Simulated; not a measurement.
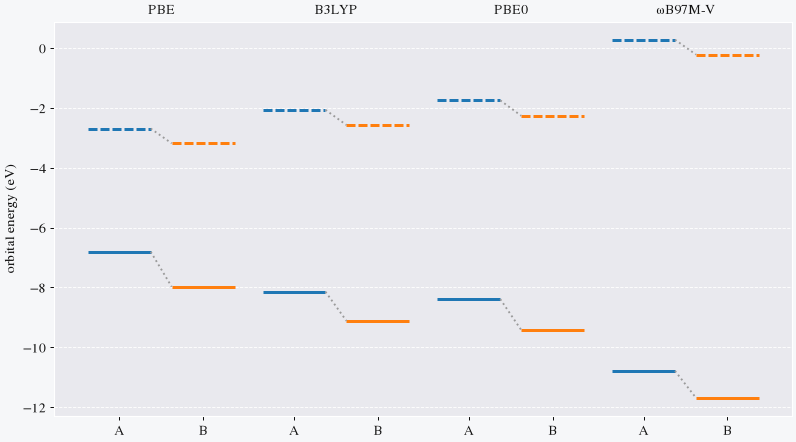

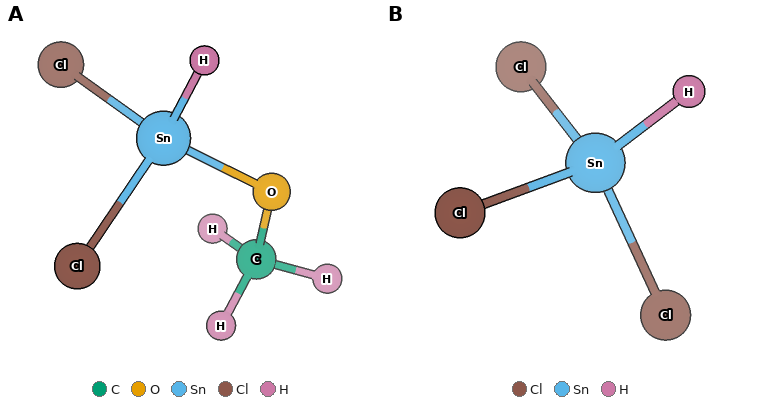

One change: A, CH₄Cl₂OSn (SMILES C[O][SnH]([Cl])[Cl]), becomes B, SnHCl₃ (SMILES [Cl][SnH]([Cl])[Cl]). CH₃O (bound through O) on Sn is replaced by Cl. HOMO (solid) and LUMO (dashed) computed in def2-TZVPP at PBE0-D4/def2-TZVP geometries, both minima by their frequencies, gas phase. Empty levels above zero depend strongly on the basis.

What does the change do to HOMO and LUMO?

Answer. PBE: the HOMO falls by 1.17 eV, the LUMO falls by 0.50 eV, and the separation goes from 4.12 to 4.79 eV. B3LYP: the HOMO falls by 0.97 eV, the LUMO falls by 0.51 eV, and the separation goes from 6.08 to 6.54 eV. PBE0: the HOMO falls by 1.03 eV, the LUMO falls by 0.52 eV, and the separation goes from 6.64 to 7.16 eV. ωB97M-V: the HOMO falls by 0.90 eV, the LUMO falls by 0.50 eV, and the separation goes from 11.07 to 11.47 eV.

Do the functionals agree on the effect?

Answer. They agree on the direction for both levels; the HOMO shift lies between −1.17 and −0.90 eV and the LUMO shift between −0.52 and −0.50 eV, while the separations themselves differ by up to 7.0 eV between functionals.

Known limits of this run: core potentials past krypton; spin-orbit coupling is left out, and with Sn it can shift these values; one conformer of each flexible molecule.
